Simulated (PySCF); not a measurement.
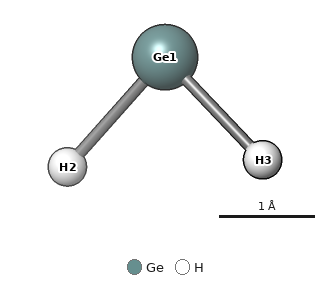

**Figure 1.** The structure as given in the input (ball-and-stick view, seen at an oblique angle; atoms are numbered from 1 in the order of the input). Sticks mark near contacts. Bond lengths as drawn: Ge–H 1.59 Å.

## Run report: GeH₂, frequency calculation

GeH₂, computed with RKS PBE0-D4/def2-TZVP, density fitting (PySCF 2.14.0).

The geometry comes from this level: PBE0-D4/def2-TZVP.

### Input file
```python
import json, numpy as np
from pyscf import gto, scf, dft, mp, cc
EV, BOHR = 27.211386245988, 0.529177210903
mol = gto.M(atom="""
Ge -1.228784 0.892912 0.649436
H -2.105001 0.816521 -0.680717
H -0.593749 2.276141 0.173932
""", basis="def2-tzvp", charge=0, spin=0, max_memory=7225, verbose=0)
def mean_field(mol, dm=None):
    mf = dft.RKS(mol, xc="pbe0").density_fit()
    mf.conv_tol = 1e-9; mf.grids.level = 4
    mf.kernel(dm0=dm)
    if not mf.converged: mf = mf.newton().run(mf.mo_coeff, mf.mo_occ)
    assert mf.converged
    return mf
def d4(mol):
    from pyscf.dispersion.dftd4 import DFTD4Dispersion
    real = gto.M(atom=[(mol.atom_pure_symbol(i), mol.atom_coord(i)) for i in range(3)], unit='B', charge=mol.charge, spin=None, basis='def2-svp', verbose=0)
    r = DFTD4Dispersion(real, xc="pbe0", atm=True).get_dispersion(grad=True); return r["energy"], r["gradient"]
def energy_and_gradient(mol, dm=None):
    mf = mean_field(mol, dm); e, g = d4(mol)
    return mf, (mf.e_tot + e) * EV, (mf.nuc_grad_method().kernel()[:3] + g) * EV / BOHR
out = {}
from pyscf.hessian import thermo
mf = mean_field(mol); n = mol.natm; h = mf.Hessian().kernel(); x0 = mol.atom_coords()
for i in range(n):
    for a in range(3):
        g = []
        for s in (1, -1):
            x = x0.copy(); x[i, a] += s * 0.005; g.append(d4(mol.set_geom_(x, unit='B', inplace=False))[1])
        h[i, :, a, :] += (g[0] - g[1]) / 0.01
for i in range(n): h[i, i] -= h[i].sum(0)  # translational sum rule: the analytic Hessian lacks the grid's response
w = thermo.harmonic_analysis(mol, h, imaginary_freq=False)['freq_wavenumber']; r = w[w > 0] * 1.239842e-4; T = [298.15, 498.15, 698.15, 898.15]
print("Vibrations: " + " ".join(f"{a:.2f}" for a in w) + f" cm⁻¹, zero-point energy {r.sum() / 2:.6f} eV")
A = [r.sum() / 2 + 8.617333e-5 * t * np.log(1 - np.exp(-r / 8.617333e-5 / t)).sum() for t in T]
out.update(energy=(mf.e_tot + d4(mol)[0]) * EV, converged=True, hessian=(h.transpose(0, 2, 1, 3).reshape(3 * n, -1) * EV / BOHR**2).round(5).tolist(), temperatures=T, free_energy=A)
out['s2'] = mf.spin_square()[0]; out['nelec'] = mol.nelec
print(f"Total energy {out['energy']:.6f} eV, <S^2> {out['s2']:.4f}")
json.dump(out, open("out.json", "w"), default=float)
```

Machine: 4 threads of AMD EPYC, 23 GiB of memory available, shared host.

Launched with:
```bash
OMP_NUM_THREADS=4 python run.py
```

### What the program printed
```
Vibrations: 934.35 1924.97 1934.39 cm⁻¹, zero-point energy 0.297172 eV
Total energy -56541.894640 eV, <S^2> 0.0000
```

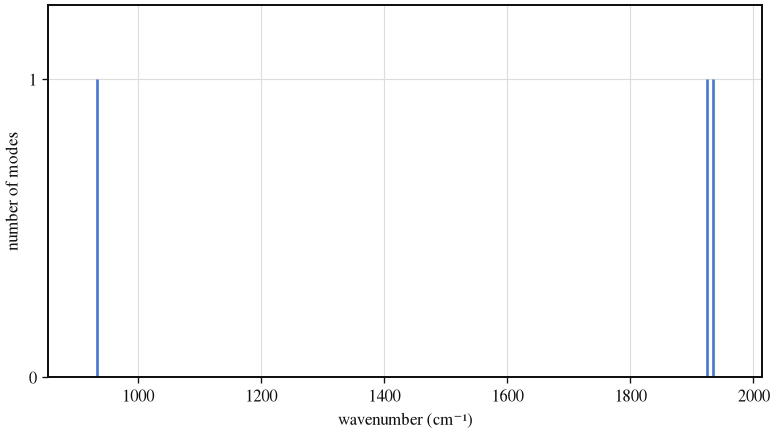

**Figure 2.** Harmonic vibrational wavenumbers from the force constants; neighbouring modes closer than 5 cm⁻¹ are counted in one stick. 3 modes from 934 to 1934 cm⁻¹, none imaginary.

### Key numbers

| quantity | value |
| --- | --- |
| outcome | converged |
| total energy | −56541.8946 eV |
| wall time | 5.8 s (CPU time 18 s) |
| peak memory | 0.8 GiB |
